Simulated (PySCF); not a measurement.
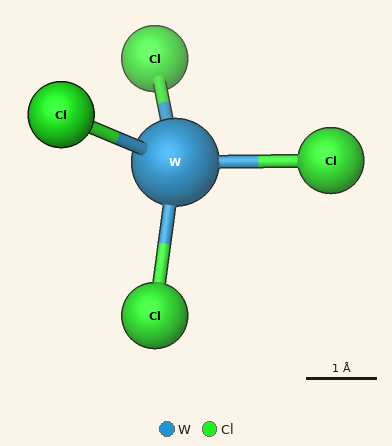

The structure as given in the input (ball-and-stick view, seen at a tilt). Sticks mark near contacts.

WCl₄: frequency calculation

The run: frequency calculation of WCl₄. Method and program: RKS-based PBE0, W def2-TZVP with ECP60, Cl def2-TZVP; non-relativistic Hamiltonian with a scalar-relativistic core potential; density fitting (PySCF 2.14.0).

## Input
```python
from pyscf import gto, scf, dft
mol = gto.M(atom='''
W     -0.000000     0.000000    -0.000000
Cl     2.071324    -0.000000     0.841309
Cl    -0.000000     2.071324    -0.841309
Cl    -2.071324    -0.000000     0.841309
Cl     0.000000    -2.071324    -0.841309''',
    basis={'W': 'def2-TZVP', 'Cl': 'def2-TZVP'},
    ecp={'W': 'def2-TZVP'},
    charge=0, spin=0)
mf = dft.RKS(mol, xc='PBE0')
mf.grids.atom_grid = (75, 302)
aux = {'W': 'def2-universal-JKFIT', 'Cl': 'def2-universal-JKFIT'}
mf = mf.density_fit(auxbasis=aux)
mf.conv_tol = 1e-09
mf.diis_space = 10
mf.max_cycle = 60
mf.verbose = 4
mf.kernel()
```

The script is an equivalent of the set-up of the self-consistent field. The run itself was carried out by a driver, which started from the orbitals of the step before it where there was one and computed the further properties.

Machine: 8 threads of Arm Neoverse V1, 24 GiB of memory available, shared host.

Launch command:
```bash
OMP_NUM_THREADS=8 python axn.py task.json out
```

## Log
```
init E= -1907.49751737694
  HOMO = -0.219600925493789  LUMO = -0.146791513055514  gap/eV = 1.98125
cycle= 1 E= -1907.49751737693  delta_E= 7.28e-12  |g|= 3.07e-06  |ddm|= 3e-06
  HOMO = -0.219601826294973  LUMO = -0.14679234060201  gap/eV = 1.98125
Extra cycle  E= -1907.49751737692  delta_E= 1.23e-11  |g|= 8.29e-06  |ddm|= 8.21e-06
converged SCF energy = -1907.49751737692
```

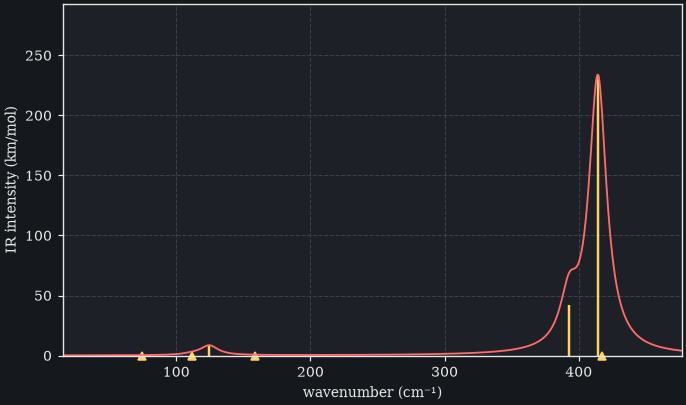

Harmonic infrared spectrum, unscaled: sticks (degenerate modes added up, dark ones marked on the axis) with a Lorentzian envelope of 16 cm⁻¹ full width, scaled to the tallest stick. 9 modes from 75 to 418 cm⁻¹, none imaginary. The strongest line is at 414 cm⁻¹ (234 km/mol). All modes, in cm⁻¹ (km/mol): 75 (0.0), 112 (0.9), 125 (4.2), 125 (4.2), 158 (0.0), 393 (42), 414 (117), 414 (117), 418 (0.0).

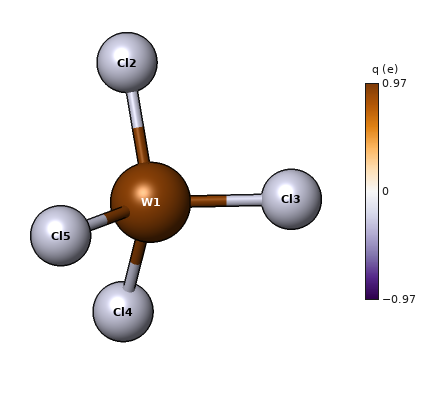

Mulliken charges, as the colour of each atom (ball-and-stick view, seen at a tilt; atoms are numbered from 1 in the order of the input). By element: W +0.93 and Cl −0.23 e.

## Key numbers

- outcome: converged
- total energy: −1907.497517 hartree
- HOMO: −5.98 eV
- LUMO: −3.99 eV
- zero-point energy: 0.005087 hartree
- dipole moment: 0.00 D
- wavenumbers, lowest and highest: 75 and 418 cm⁻¹
- wall time: 52 s (CPU time 4.8 min)
- peak memory: 2.2 GiB
